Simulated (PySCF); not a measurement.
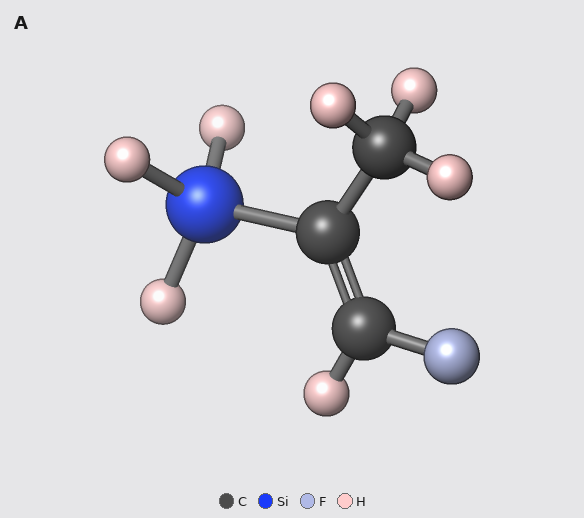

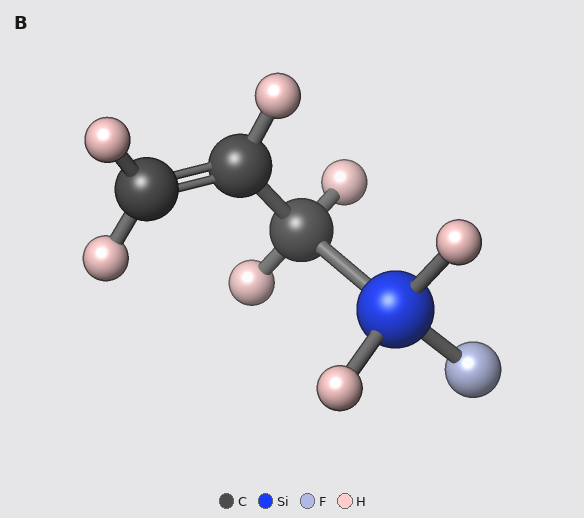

2 stationary structures of one formula. Geometries: PBE0-D3(BJ)/def2-SVP. Electronic energies: PBE0-D3(BJ)/def2-SVP (PySCF 2.14.0), without zero-point energy. No frequency run is at hand to confirm each as a minimum. Each is one conformer, not always the lowest.

How are they related?

They are constitutional isomers of C3H7FSi: A `C/C([SiH3])=C\F`, B `C=CC[SiH2]F`.

Rank them by energy, lowest first.

B is lowest; A lies 159.9 kJ/mol above it.

Of two timed runs behind this (PBE0-D3(BJ)/def2-SVP geometry optimisation; inputs of 12 atoms), the shorter took 30 s of wall time and the longer 34 s, on one thread (processor not recorded).
